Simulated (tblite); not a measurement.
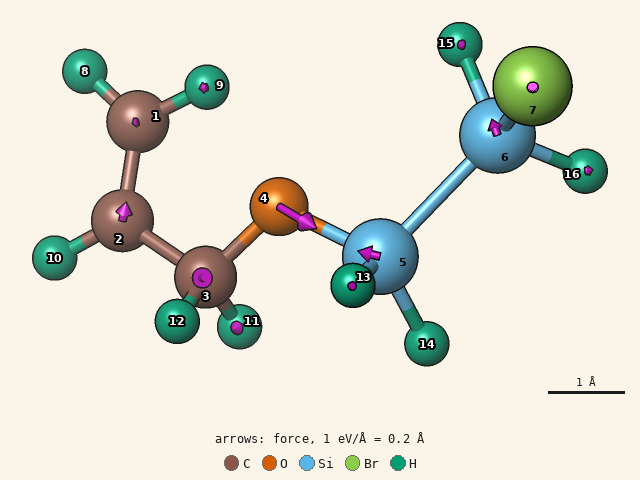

Starting geometry of C₃H₉BrOSi₂ with the computed forces as purple arrows. The picture is a ball-and-stick view, seen at a tilt.

Method: GFN2-xTB geometry optimisation, gas phase in tblite. 

### What follows when this structure is relaxed?

It isn't relaxed: the largest force vector, on O4, is 3.64 eV/Å. The final displacements have little in common with the starting forces (cosine between the two patterns 0.18). The energy falls by 17.9 kcal/mol in 135 geometry steps. Br7 moves most after the best rigid fit: 1.24 Å. By element the largest moves are Br 1.24 Å, H 1.05 Å, O 0.45 Å, Si 0.29 Å, C 0.22 Å. Some distances before and after: O4–Si5 1.714 → 1.617 Å, Si5–Si6 2.233 → 2.285 Å, C3–H11 1.131 → 1.099 Å, Si6–H16 1.444 → 1.464 Å. Bond angles that change, for instance: C3–O4–Si5 113.3° → 127.9°, Br7–Si6–H16 113.1° → 102.1°, Si5–Si6–H16 108.0° → 118.5°. Among other motions, groups turn about Si5–Si6 by about 60°, C3–O4 by about 25°.

Run time: the GFN2-xTB geometry optimisation behind this (16 atoms in its input) took 2.1 s on one thread of Arm Neoverse N1, with a peak memory of 0.18 GiB. The host was shared, so the time is rough.
